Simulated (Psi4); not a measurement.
Interaction calculation of C3H7AlS (part 1 of 3)

The run: interaction calculation of C3H7AlS. Method and program: BLYP/def2-TZVP, RKS (Psi4 1.11).

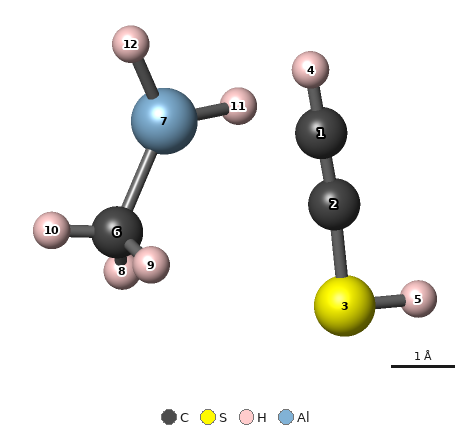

Fig. 1: The input geometry (ball-and-stick view, seen at a tilt; atoms are numbered from 1 in the order of the input). Sticks mark near contacts. Bond lengths as drawn: Al–C 1.95 Å, Al–H 1.59 Å, C–C 1.20 Å, C–H 1.06 to 1.10 Å, C–S 1.68 Å and H–S 1.35 Å.

**The input (calc.dat)**
```
memory 1600 MB

molecule dimer {
  0 1
  C     -1.206780    -0.327280     0.010180
  C     -0.009280    -0.208980     0.034380
  S      1.668920    -0.182880     0.091680
  H     -2.266780    -0.418680    -0.013520
  H      1.813920     1.137820    -0.122720
  --
  0 1
  C      0.585750    -3.039030    -2.541320
  Al    -1.011270    -1.979270    -2.902510
  H      1.418990    -2.781060    -3.199820
  H      0.925830    -2.851630    -1.515230
  H      0.401400    -4.113740    -2.618160
  H     -0.891510    -0.511600    -3.502690
  H     -2.456260    -2.555460    -2.572680
  symmetry c1
  no_reorient
  no_com
}

set basis def2-TZVP

E = energy('blyp', bsse_type=['cp', 'nocp'])
```

Run on 1 thread of AMD EPYC (Zen 3), 24 GiB of memory available, shared host.

Launch command:
```bash
psi4 -n 1 calc.dat calc.out
```

**Log**
```
Psi4 1.11 release

  //>>>>>>>>>>>>>>>>>>>>>>>>>>>>>>>>>>>//
  //   ManyBody Setup: N-Body Levels 2 //
  //<<<<<<<<<<<<<<<<<<<<<<<<<<<<<<<<<<<//

    Model chemistry "(auto)" (§A):          5
        Number of 1-body computations:      4 (nocp: 2, cp: 2, vmfc_compute: 0)
        Number of 2-body computations:      1 (nocp: 1, cp: 1, vmfc_compute: 0)

    -----------------------------------------------------------------------
                               Psi4 1.11 release

    h
    h
    h

    -----------------------------------------------------------------------

    Memory:     1.5 GiB
    Threads:    1
                ecpint, einsums, f̶o̶r̶t̶e̶, gauxc, gcp, g̶d̶m̶a̶, geometric, g̶p̶u̶_̶d̶f̶c̶c̶,
                i̶n̶t̶e̶g̶r̶a̶t̶o̶r̶x̶x̶, i̶p̶i̶, libefp, m̶d̶i̶, m̶p̶2̶d̶, m̶r̶c̶c̶, ooo,
                o̶p̶e̶n̶f̶e̶r̶m̶i̶o̶n̶p̶s̶i̶4̶, pcmsolver, p̶s̶i̶4̶f̶o̶c̶k̶c̶i̶, p̶s̶i̶x̶a̶s̶,
                p̶y̶e̶i̶n̶s̶u̶m̶s̶, r̶e̶s̶p̶, s̶i̶m̶i̶n̶t̶, s̶n̶s̶m̶p̶2̶,
                v̶2̶r̶d̶m̶_̶c̶a̶s̶s̶c̶f̶

   => Loading Basis Set <=

    Name: DEF2-TZVP
    Role: ORBITAL
    Keyword: BASIS

         ---------------------------------------------------------
                                   SCF
                              RKS Reference
                        1 Threads,   1525 MiB Core
         ---------------------------------------------------------

  ==> Geometry <==

    Molecular point group: c1
    Full point group: C1

    Geometry (in Bohr), charge = 0, multiplicity = 1:

       Center              X                  Y                   Z               Mass
    ------------   -----------------  -----------------  -----------------  -----------------
         C           -2.280483693680    -0.618469566340     0.019237411957    12.000000000000
         C           -0.017536658444    -0.394914965698     0.064968784193    12.000000000000
         S            3.153801725299    -0.345593113824     0.173250091182    31.972071174400
         H           -4.283593386665    -0.791190534207    -0.025549097216     1.007825032230
         H            3.427812013491     2.150168180068    -0.231907190116     1.007825032230

  Running in c1 symmetry.

  Rotational constants: A =      3.79331  B =      0.14628  C =      0.14085 [cm^-1]
  Rotational constants: A = 113720.51207  B =   4385.49915  C =   4222.65729 [MHz]
  Nuclear repulsion =   78.999381575899932

  Charge       = 0
  Multiplicity = 1
  Electrons    = 30
  Nalpha       = 15
  Nbeta        = 15

  ==> Algorithm <==

  SCF Algorithm Type is DF.
  DIIS enabled.
  MOM disabled.
  Fractional occupation disabled.
  Guess Type is SAD.
  Energy threshold   = 1.00e-06
  Density threshold  = 1.00e-06
  Integral threshold = 1.00e-12

  ==> Primary Basis <==

  Basis Set: DEF2-TZVP
    Blend: DEF2-TZVP
    Number of shells: 43
    Number of basis functions: 111
    Number of Cartesian functions: 126
    Spherical Harmonics?: true
    Max angular momentum: 3

  ==> DFT Potential <==

   => LibXC <=

    Version 7.1.2

   => Composite Functional: BLYP <=

    BLYP GGA Exchange-Correlation Functional

    Deriv               =              1
    GGA                 =           TRUE
    Meta                =          FALSE

    Exchange Hybrid     =          FALSE
    MP2 Hybrid          =          FALSE

   => Exchange Functionals <=

    1.0000     XC_GGA_X_B88

   => Correlation Functionals <=

    1.0000     XC_GGA_C_LYP

   => LibXC Density Thresholds  <==

    XC_GGA_C_LYP:  1.00E-14
    XC_GGA_X_B88:  1.00E-15

   => Molecular Quadrature <=

    Radial Scheme          =       TREUTLER
    Pruning Scheme         =           NONE
    Nuclear Scheme         =       TREUTLER

    Blocking Scheme        =         OCTREE
    BS radius alpha        =              1
    Pruning alpha          =              1
    Radial Points          =             75
    Spherical Points       =            302
    Total Points           =         107953
    Total Blocks           =            849
    Max Points             =            256
    Max Functions          =            110
    Weights Tolerance      =       1.00E-15

   => Loading Basis Set <=

    Name: (DEF2-TZVP AUX)
    Role: JKFIT
    Keyword: DF_BASIS_SCF

  ==> Integral Setup <==

  DFHelper Memory: AOs need 0.032 GiB; user supplied 0.828 GiB.
  SCF_SUBTYPE=INCORE selected. In-core MEM_DF algorithm will be used.
  Using in-core AOs.

  ==> MemDFJK: Density-Fitted J/K Matrices <==

    J tasked:                   Yes
    K tasked:                    No
    wK tasked:                   No
    Memory [MiB]:               848
    Algorithm:                 Core
    Schwarz Cutoff:           1E-12
    Mask sparsity (%):       1.2661
    Fitting Condition:        1E-10

   => Auxiliary Basis Set <=

  Basis Set: (DEF2-TZVP AUX)
    Blend: DEF2-UNIVERSAL-JKFIT
    Number of shells: 100
    Number of basis functions: 314
    Number of Cartesian functions: 373
    Spherical Harmonics?: true
    Max angular momentum: 4

  Cached 100.0% of DFT collocation blocks in 0.289 [GiB].

  Minimum eigenvalue in the overlap matrix is 2.3908811462E-05.
  Reciprocal condition number of the overlap matrix is 4.0823792244E-06.
    Using symmetric orthogonalization.

  ==> Pre-Iterations <==

  SCF Guess: Superposition of Atomic Densities via on-the-fly atomic UHF (no occupation information).

   -------------------------
    Irrep   Nso     Nmo
   -------------------------
     A        111     111
   -------------------------
    Total     111     111
   -------------------------

  ==> Iterations <==

                           Total Energy        Delta E     RMS |[F,P]|

   @DF-RKS iter SAD:  -475.15996390487993   -4.75160e+02   0.00000e+00
   @DF-RKS iter   1:  -475.05220618945862    1.07758e-01   8.87555e-03 DIIS/ADIIS
   @DF-RKS iter   2:  -471.97529460334141    3.07691e+00   1.76569e-02 DIIS/ADIIS
   @DF-RKS iter   3:  -475.45497103376579   -3.47968e+00   3.28412e-03 DIIS/ADIIS
   @DF-RKS iter   4:  -475.48776305967726   -3.27920e-02   2.74706e-03 DIIS/ADIIS
   @DF-RKS iter   5:  -475.50890585925077   -2.11428e-02   2.28035e-03 DIIS/ADIIS
   @DF-RKS iter   6:  -475.53973559786454   -3.08297e-02   3.01949e-04 DIIS/ADIIS
   @DF-RKS iter   7:  -475.54038330178599   -6.47704e-04   4.93054e-05 DIIS
   @DF-RKS iter   8:  -475.54039865728282   -1.53555e-05   2.41428e-05 DIIS
   @DF-RKS iter   9:  -475.54040306083579   -4.40355e-06   1.59776e-06 DIIS
   @DF-RKS iter  10:  -475.54040308046501   -1.96292e-08   3.02210e-07 DIIS
  Energy and wave function converged.

  ==> Post-Iterations <==

   Electrons on quadrature grid:
      Ntotal   =   30.0000106241 ; deviation = 1.062e-05

    Orbital Energies [Eh]
    ---------------------

    Doubly Occupied:

       1A    -88.142544     2A     -9.931760     3A     -9.909474
       4A     -7.704153     5A     -5.734141     6A     -5.729841
       7A     -5.723156     8A     -0.738655     9A     -0.652241
      10A     -0.488026    11A     -0.438009    12A     -0.358862
      13A     -0.302940    14A     -0.253671    15A     -0.207772

    Virtual:

      16A     -0.043850    17A      0.005887    18A      0.007340
      19A      0.010638    20A      0.058100    21A      0.106290
      22A      0.168714    23A      0.175370    24A      0.197873
      25A      0.208435    26A      0.212130    27A      0.251621
      28A      0.269604    29A      0.309013    30A      0.323874
      31A      0.333339    32A      0.345346    33A      0.397784
      34A      0.420719    35A      0.436582    36A      0.528273
      37A      0.551555    38A      0.570858    39A      0.604370
      40A      0.680400    41A      0.770206    42A      0.830115
      43A      0.840818    44A      0.858209    45A      0.867221
      46A      0.877097    47A      0.979021    48A      1.152963
      49A      1.174360    50A      1.225201    51A      1.290326
      52A      1.330087    53A      1.348628    54A      1.369875
      55A      1.383295    56A      1.389807    57A      1.428322
      58A      1.460295    59A      1.467936    60A      1.487771
      61A      1.547076    62A      1.557908    63A      1.628963
      64A      1.629803    65A      1.690440    66A      1.717591
      67A      1.760078    68A      1.854058    69A      1.959859
      70A      2.064090    71A      2.065382    72A      2.087189
      73A      2.212847    74A      2.376675    75A      2.398168
      76A      2.413659    77A      2.454857    78A      2.459974
      79A      2.466163    80A      2.503901    81A      2.528006
      82A      2.537362    83A      2.683315    84A      2.825295
      85A      2.830717    86A      2.844067    87A      2.865641
      88A      2.868272    89A      2.872984    90A      2.908223
      91A      2.930653    92A      2.996275    93A      3.004021
      94A      3.037328    95A      3.090013    96A      3.405895
      97A      3.579165    98A      3.600981    99A      3.759731
     100A      3.779966   101A      4.219403   102A      4.611137
     103A      4.628960   104A      4.702976   105A      5.172974
     106A      8.662116   107A      8.757804   108A      9.194217
     109A     19.904276   110A     22.055749   111A     22.547547

    Final Occupation by Irrep:
              A
    DOCC [    15 ]
    NA   [    15 ]
    NB   [    15 ]

  @DF-RKS Final Energy:  -475.54040308046501

   => Energetics <=

    Nuclear Repulsion Energy =             78.9993815758999318
    One-Electron Energy =                -809.8663353961500206
    Two-Electron Energy =                 292.5302123647443295
    DFT Exchange-Correlation Energy =     -37.2036616249592740
    Empirical Dispersion Energy =           0.0000000000000000
    VV10 Nonlocal Energy =                  0.0000000000000000
    Total Energy =                       -475.5404030804650120

Computation Completed

Properties will be evaluated at   0.000000,   0.000000,   0.000000 [a0]

Properties computed using the SCF density matrix

 Multipole Moments:

 ------------------------------------------------------------------------------------
     Multipole            Electronic (a.u.)      Nuclear  (a.u.)        Total (a.u.)
 ------------------------------------------------------------------------------------

 L = 1.  Multiply by 2.5417464519 to convert [e a0] to [Debye]
 Dipole X            :        -35.8093418           35.8169241            0.0075824
 Dipole Y            :         10.5598486          -10.2508194            0.3090293
 Dipole Z            :         -3.0709069            3.0197823           -0.0511246
 Magnitude           :                                                    0.3133214

 ------------------------------------------------------------------------------------

	total time  =          6 seconds =       0.10 minutes

    Psi4 run time: 0:00:06.48

    -----------------------------------------------------------------------
                               Psi4 1.11 release

    h
    h
    h

    -----------------------------------------------------------------------

    Memory:     1.5 GiB
    Threads:    1
                ecpint, einsums, f̶o̶r̶t̶e̶, gauxc, gcp, g̶d̶m̶a̶, geometric, g̶p̶u̶_̶d̶f̶c̶c̶,
                i̶n̶t̶e̶g̶r̶a̶t̶o̶r̶x̶x̶, i̶p̶i̶, libefp, m̶d̶i̶, m̶p̶2̶d̶, m̶r̶c̶c̶, ooo,
                o̶p̶e̶n̶f̶e̶r̶m̶i̶o̶n̶p̶s̶i̶4̶, pcmsolver, p̶s̶i̶4̶f̶o̶c̶k̶c̶i̶, p̶s̶i̶x̶a̶s̶,
                p̶y̶e̶i̶n̶s̶u̶m̶s̶, r̶e̶s̶p̶, s̶i̶m̶i̶n̶t̶, s̶n̶s̶m̶p̶2̶,
                v̶2̶r̶d̶m̶_̶c̶a̶s̶s̶c̶f̶

  ==> Geometry <==

    Molecular point group: c1
    Full point group: C1

    Geometry (in Bohr), charge = 0, multiplicity = 1:

       Center              X                  Y                   Z               Mass
    ------------   -----------------  -----------------  -----------------  -----------------
         C            1.106907077987    -5.742934387050    -4.802398797149    12.000000000000
         AL          -1.911023338892    -3.740278228335    -5.484948976403    26.981538530000
         H            2.681502474763    -5.255441738466    -6.046783450762     1.007825032230
         H            1.749565138733    -5.388799711139    -2.863369717078     1.007825032230
         H            0.758536066759    -7.773841951341    -4.947605352629     1.007825032230
         H           -1.684709738107    -0.966783885784    -6.619124802380     1.007825032230
         H           -4.641658692917    -4.829119524562    -4.861660608443     1.007825032230

  Running in c1 symmetry.

  Rotational constants: A =      0.34179  B =      0.02823  C =      0.02649 [cm^-1]
  Rotational constants: A =  10246.69356  B =    846.30452  C =    794.09546 [MHz]
  Nuclear repulsion =   50.618424929652591

  Charge       = 0
  Multiplicity = 1
  Electrons    = 24
  Nalpha       = 12
  Nbeta        = 12

  ==> Primary Basis <==

  Basis Set: DEF2-TZVP
    Blend: DEF2-TZVP
    Number of shells: 44
    Number of basis functions: 98
    Number of Cartesian functions: 108
    Spherical Harmonics?: true
    Max angular momentum: 3

   => Molecular Quadrature <=

    Radial Scheme          =       TREUTLER
    Pruning Scheme         =           NONE
    Nuclear Scheme         =       TREUTLER

    Blocking Scheme        =         OCTREE
    BS radius alpha        =              1
    Pruning alpha          =              1
    Radial Points          =             75
    Spherical Points       =            302
    Total Points           =         152710
    Total Blocks           =           1200
    Max Points             =            256
    Max Functions          =             97
    Weights Tolerance      =       1.00E-15

  ==> Integral Setup <==

  DFHelper Memory: AOs need 0.024 GiB; user supplied 0.755 GiB.
  SCF_SUBTYPE=INCORE selected. In-core MEM_DF algorithm will be used.
  Using in-core AOs.

  ==> MemDFJK: Density-Fitted J/K Matrices <==

    J tasked:                   Yes
    K tasked:                    No
    wK tasked:                   No
    Memory [MiB]:               773
    Algorithm:                 Core
    Schwarz Cutoff:           1E-12
    Mask sparsity (%):       0.2082
    Fitting Condition:        1E-10

   => Auxiliary Basis Set <=

  Basis Set: (DEF2-TZVP AUX)
    Blend: DEF2-UNIVERSAL-JKFIT
    Number of shells: 93
    Number of basis functions: 293
    Number of Cartesian functions: 344
    Spherical Harmonics?: true
    Max angular momentum: 4

  Cached 100.0% of DFT collocation blocks in 0.363 [GiB].

  Minimum eigenvalue in the overlap matrix is 1.6746879753E-03.
  Reciprocal condition number of the overlap matrix is 2.4048147626E-04.
    Using symmetric orthogonalization.

  ==> Pre-Iterations <==

  SCF Guess: Superposition of Atomic Densities via on-the-fly atomic UHF (no occupation information).

   -------------------------
    Irrep   Nso     Nmo
   -------------------------
     A         98      98
   -------------------------
    Total      98      98
   -------------------------

  ==> Iterations <==

                           Total Energy        Delta E     RMS |[F,P]|

   @DF-RKS iter SAD:  -282.90893382795696   -2.82909e+02   0.00000e+00
   @DF-RKS iter   1:  -283.03273157625631   -1.23798e-01   1.01744e-02 DIIS/ADIIS
   @DF-RKS iter   2:  -282.19370915098483    8.39022e-01   1.33291e-02 DIIS/ADIIS
   @DF-RKS iter   3:  -283.49426581722923   -1.30056e+00   1.80426e-03 DIIS/ADIIS
   @DF-RKS iter   4:  -283.51733446616669   -2.30686e-02   4.62712e-04 DIIS/ADIIS
   @DF-RKS iter   5:  -283.51888341259439   -1.54895e-03   6.29004e-05 DIIS
   @DF-RKS iter   6:  -283.51890186860737   -1.84560e-05   2.43311e-05 DIIS
   @DF-RKS iter   7:  -283.51890589910477   -4.03050e-06   3.67983e-06 DIIS
   @DF-RKS iter   8:  -283.51890598811804   -8.90133e-08   5.15673e-07 DIIS
  Energy and wave function converged.

  ==> Post-Iterations <==

   Electrons on quadrature grid:
      Ntotal   =   23.9999925890 ; deviation = -7.411e-06

    Final Occupation by Irrep:
              A
    DOCC [    12 ]
    NA   [    12 ]
    NB   [    12 ]

  @DF-RKS Final Energy:  -283.51890598811804

   => Energetics <=

    Nuclear Repulsion Energy =             50.6184249296525905
    One-Electron Energy =                -491.8437119823406647
    Two-Electron Energy =                 183.6141358500169929
    DFT Exchange-Correlation Energy =     -25.9077547854469437
    Empirical Dispersion Energy =           0.0000000000000000
    VV10 Nonlocal Energy =                  0.0000000000000000
    Total Energy =                       -283.5189059881180356

Computation Completed

Properties will be evaluated at   0.000000,   0.000000,   0.000000 [a0]

Properties computed using the SCF density matrix

 Multipole Moments:

 ------------------------------------------------------------------------------------
     Multipole            Electronic (a.u.)      Nuclear  (a.u.)        Total (a.u.)
 ------------------------------------------------------------------------------------

 L = 1.  Multiply by 2.5417464519 to convert [e a0] to [Debye]
 Dipole X            :         19.5825488          -19.3386257            0.2439231
 Dipole Y            :        107.1315259         -107.2952101           -0.1636842
 Dipole Z            :        125.5081467         -125.4572734            0.0508733
 Magnitude           :                                                    0.2981259

 ------------------------------------------------------------------------------------

	total time  =          6 seconds =       0.10 minutes

    Psi4 run time: 0:00:05.22
```

Timing: the Psi4 run behind this (12 atoms in its input) took 73 s (wall time) on one thread of AMD EPYC 7B13 (Zen 3). The machine was shared, so the time is rough.
